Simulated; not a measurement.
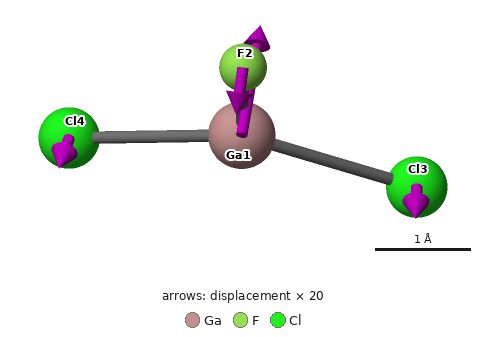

A relaxation of GaCl$_{2}$F. The starting structure is drawn; purple arrows show the displacements, 20 times their true length. The two geometries are superimposed by the best rigid fit.

A ball-and-stick model, seen from a free direction.

Method: RKS PBE0-D4/def2-TZVP.

Input file:
```yaml
crystal:
  periodic: [false, false, false]
  atoms:
    - {symbol: Ga, position_ang: [0.208796, -0.131195, -0.698197]}
    - {symbol: F, position_ang: [1.222721, 1.274768, -0.566640]}
    - {symbol: Cl, position_ang: [1.054021, -2.021016, -0.289684]}
    - {symbol: Cl, position_ang: [-1.722385, 0.096102, -1.517702]}
basis:
  gaussian: {orbitals: def2-TZVP}
hamiltonian: {xc: pbe0, dispersion: d4}
relax: {f_tol: 0.005, max_steps: 200}
```

Launched with:
```bash
dft run in.yaml --threads 4 --pin off --events-out ev --progress --plain --max-ram 9574MiB
```

Which element moves most?

Gallium: up to 0.066 Å, against 0.025 Å for fluorine.

What happened in the run?

The largest move after the best rigid fit is that of Ga1, 0.066 Å. Largest moves by element: Ga 0.066 Å, F 0.025 Å, Cl 0.022 Å. Near-neighbour distances that change, for instance: Ga1–Cl3 2.110 → 2.104 Å, Ga1–F2 1.738 → 1.733 Å. The energy falls by 0.33 kcal/mol in 4 geometry steps. Largest force component: 0.29 eV/Å at the start, 0.00017 eV/Å at the end.

Timing: the PBE0-D4/def2-TZVP relaxation behind this (4 atoms in its input) needed 24 s (wall time) on 4 threads of Intel Xeon at 2.5 GHz. The host was shared, so the time is rough. The program was a development build.
